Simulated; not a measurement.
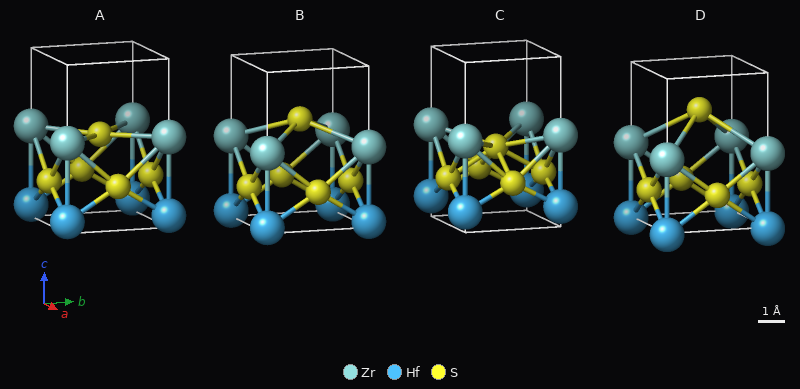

4 geometries from one relaxation of crystalline HfZrS3 (a generated structure, set up in P4mm) (coarse preliminary run), in shuffled order. The picture is a ball-and-stick view of the cell of the calculation, seen slightly off an axis.

All numbers below come from an electronic-structure code, DFT PBE, scalar-relativistic, plane waves, PAW. Set-up: plane-wave cutoff 420 eV; k-point mesh 4 × 4 × 4; occupations gaussian; smearing width 0.1 eV; no spin polarisation; cell and atoms relaxed; force threshold 0.04 eV/Å; at most 70 steps.

Order the frames from highest to lowest energy.

Answer. C, A, B, D. They are steps 0, 3, 7, 13, at +1576 meV per atom, +536 meV per atom, +91.8 meV per atom relative to the last. The largest move relative to the cell is that of an S atom, 1.72 Å along +c. Largest moves by element: S 1.72 Å, Hf 0.77 Å, Zr 0.37 Å. The drawn cell changes as follows: a = b 3.916 → 4.130 Å (+5.5 %), c 6.669 → 6.062 Å (−9.1 %); the volume changes by +1.1 %. Near-neighbour distances that change, for instance: S–S 2.257 → 3.661 Å, Hf–Zr 3.874 → 3.116 Å, S–Zr 2.843 → 3.284 Å, Hf–S 2.212 → 2.509 Å. New near contacts form: Hf–Zr (3.87 → 3.12 Å). Among the angles between lasting bonds that change: Zr–S–Zr 153.9° → 125.6°, Hf–S–Hf 124.5° → 110.8°, S–Hf–S 124.5° → 110.8°. The space group stays P4mm (No. 99). After 12 accepted moves (13 points after the start) the energy has fallen by 1576 meV per atom. The largest force component goes from 8.8 to 0.0047 eV/Å. The pressure goes from 33.17 to 0.04 GPa. At 1 point the geometry stayed and the basis and grid were re-selected for the new cell (energy shift of 0.2 meV per atom at most each time).

Limits of the set-up: the k-point mesh may be coarse for a cell with partly filled bands.

Time and hardware: the PBE cell relaxation behind this (5 atoms in its input) took 2 min on one thread of Arm Neoverse V1, with a peak memory of 0.38 GiB. Launch command: `dft run input.yaml --threads 1 --pin off --max-ram 2560MiB --backend cpu --events-out ev --progress --plain --runs-dir out`. The host was shared, and the program was a development build.
